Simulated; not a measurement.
# Glassy 50SiO₂-43CaO-7P₂O₅ (mol %): density of states

Glassy 50SiO₂-43CaO-7P₂O₅ (mol %). The cell has 85 atoms. It was melted and quenched with a classical force field, then relaxed with the functional used here. Calculated with the LDA functional (a plane-wave cutoff of 420 eV and the Γ point alone). The curves show what each element contributes.

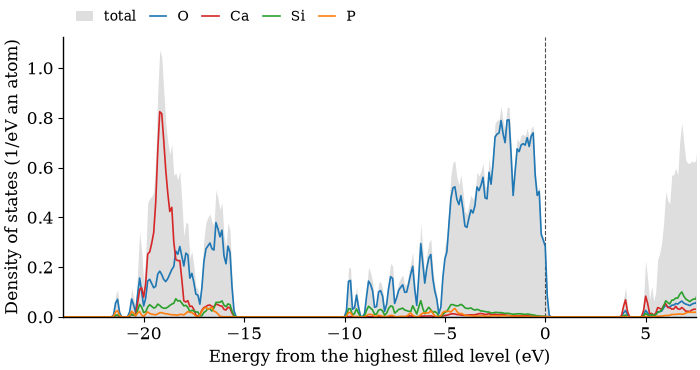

Filled and empty levels are 4.0 eV apart. Only the Γ point was run; other k-points may narrow this a little. The uppermost 1.5 eV of filled states are almost all O p. Above the gap the curves fall short of the total, since atomic orbitals describe the empty states only in part. The lone peak at 4.0 eV is a single level: the Γ point catches only the bottom of that band, and more k-points would fill the empty stretch above it. LDA as a rule gives too small a gap. Another cell of the same composition would give somewhat different levels, above all at the edges of the gap, where single levels can stand apart from the rest.

Measured cost: 34 s on 4 threads of Arm Neoverse N1, shared host (SCF and DOS, LDA, Ca13Si15P4O53, 85 atoms, k-mesh 1×1×1, cutoff 420 eV).
